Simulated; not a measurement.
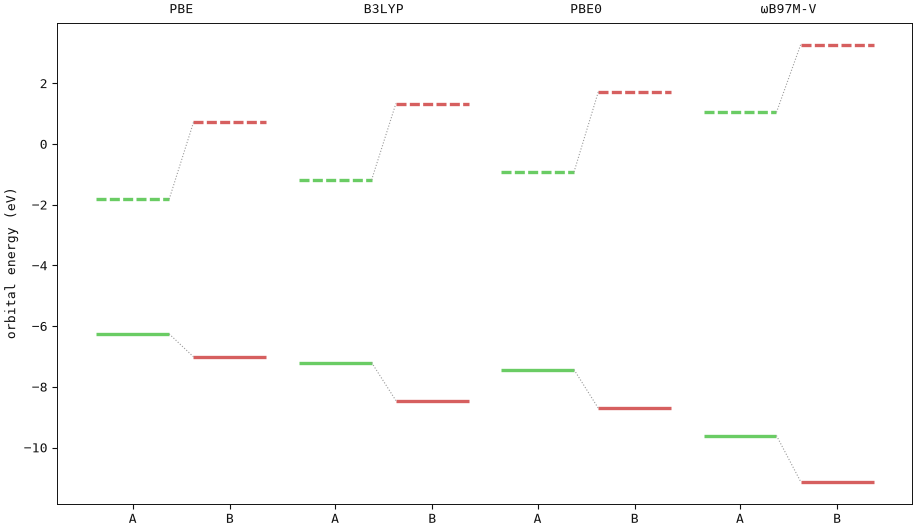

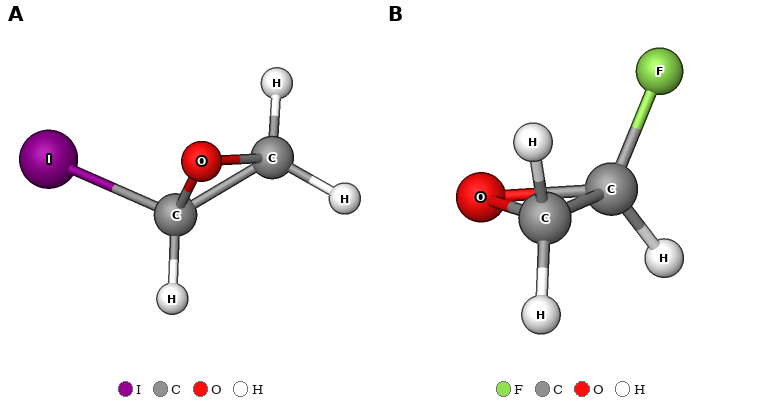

One change: A, C₂H₃IO (SMILES I[C@H]1CO1), becomes B, C₂H₃FO (SMILES F[C@H]1CO1). I on C is replaced by F. HOMO (solid) and LUMO (dashed) computed in def2-TZVPP at PBE0-D4/def2-TZVP geometries, both minima by their frequencies, gas phase. Empty levels above zero depend strongly on the basis.

Question: What does the change do to HOMO and LUMO?

Answer: PBE: the HOMO falls by 0.75 eV, the LUMO rises by 2.53 eV, and the separation goes from 4.44 to 7.72 eV. B3LYP: the HOMO falls by 1.25 eV, the LUMO rises by 2.52 eV, and the separation goes from 6.02 to 9.79 eV. PBE0: the HOMO falls by 1.27 eV, the LUMO rises by 2.64 eV, and the separation goes from 6.51 to 10.42 eV. ωB97M-V: the HOMO falls by 1.52 eV, the LUMO rises by 2.23 eV, and the separation goes from 10.65 to 14.40 eV.

Question: Do the functionals agree on the effect?

Answer: They agree on the direction for both levels; the HOMO shift lies between −1.52 and −0.75 eV and the LUMO shift between 2.23 and 2.64 eV, while the separations themselves differ by up to 6.7 eV between functionals.

Note: core potentials past krypton; spin-orbit coupling is left out, and with I it can shift these values.
